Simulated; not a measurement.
**CH3F3MoO2 (SMILES C[O][Mo](=[O])([F])([F])[F]): density, localisation and related maps**

The calculation's input:

```
crystal:
  periodic: [false, false, false]
  atoms:
    - {symbol: C, position_ang: [0.577157, -1.591993, 0.191011]}
    - {symbol: O, position_ang: [-0.448278, -0.650345, 0.025976]}
    - {symbol: Mo, position_ang: [-0.570214, 1.165413, -0.156870]}
    - {symbol: O, position_ang: [-2.060642, 1.381095, -0.823215]}
    - {symbol: F, position_ang: [0.159339, 2.858517, -0.062443]}
    - {symbol: F, position_ang: [-0.756786, 1.330739, 1.675971]}
    - {symbol: F, position_ang: [0.661749, 0.966498, -1.537329]}
    - {symbol: H, position_ang: [1.358189, -1.408524, -0.554281]}
    - {symbol: H, position_ang: [0.159241, -2.589427, 0.048830]}
    - {symbol: H, position_ang: [1.003246, -1.513273, 1.195347]}
basis:
  gaussian: {orbitals: def2-TZVPP}
hamiltonian: {xc: pbe0, dispersion: d4}
output: {orbitals: {seedname: orbitals}}
```

Run with:

```sh
dft run in.yaml --threads 4 --pin off --events-out ev --progress --plain --max-ram 11315MiB
```

Geometry: PBE0-D4/def2-TZVP; core potentials replace the inner electrons of Mo.

Level of theory: RKS PBE0-D4/def2-TZVPP.

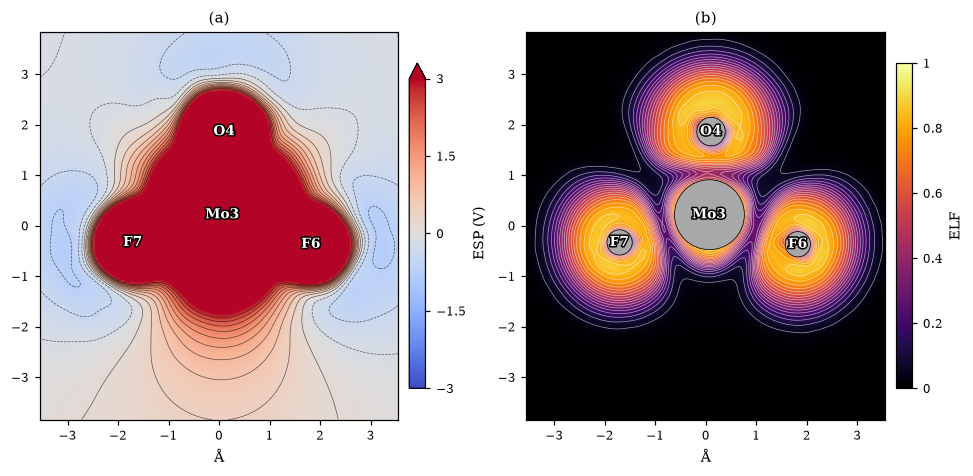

Figure 1. (a) electrostatic potential; (b) electron localisation function on the plane of atoms O4, Mo3 and F7. Grey discs cover the atomic cores in the ELF map.

Question: Describe what can be read from this map.

Answer:
- Atoms in the plane: Mo, O and F.
- Mo–O (1.65 Å): the ELF peaks at about 0.80 in the valence shell of O, 0.5 Å from its nucleus, and drops to about 0.45 between the two atoms.
- Mo–F (1.85 Å): the ELF peaks at about 0.80 in the valence shell of F, 0.5 Å from its nucleus, and drops to about 0.30 between the two atoms.
- In this plane, outside the dense part of the molecule, the potential is most negative (−0.8 V) near F6.

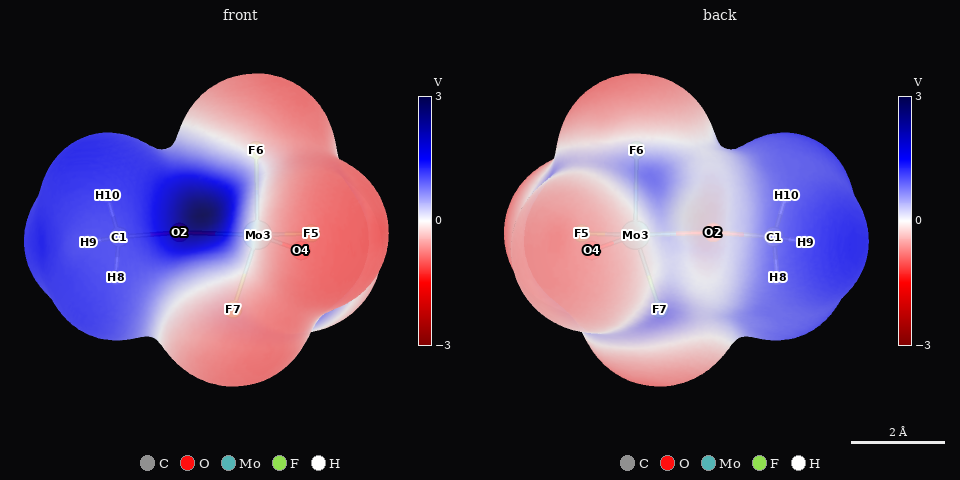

Figure 2. The electrostatic potential painted on the density surface at 0.001 e/bohr³, seen from the front and from behind; red is negative and blue positive.

Question: Where is the surface potential most negative and most positive?

Answer: The most negative region (about −0.9 V, or −21 kcal/mol for a unit charge) lies over F5, the most positive (about +2.7 V, or +62 kcal/mol for a unit charge) over Mo3.

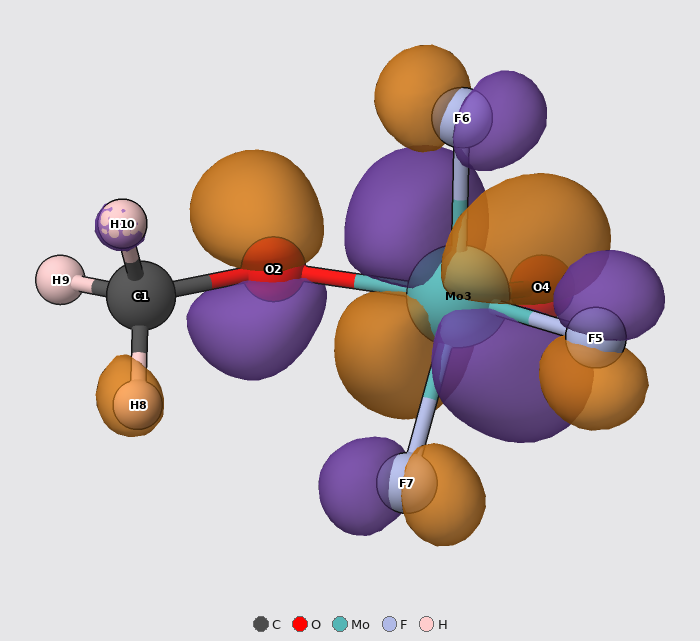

Figure 3. The LUMO at ±0.1 Å⁻³ᐟ² (orange and purple are the two phases), seen across its widest extent.

Question: What is the character of this orbital?

Answer: By Hirshfeld shares it lies mainly on Mo3 (about 65 %), O2 (about 10 %) and F5 (about 5 %). Its energy is −3.94 eV.

The PBE0-D4/def2-TZVPP single point behind this (10 atoms in its input) needed 3.5 s (wall time) on 4 threads of Intel Xeon 6975P-C. The host was shared, so the time is rough. The program was a development build.
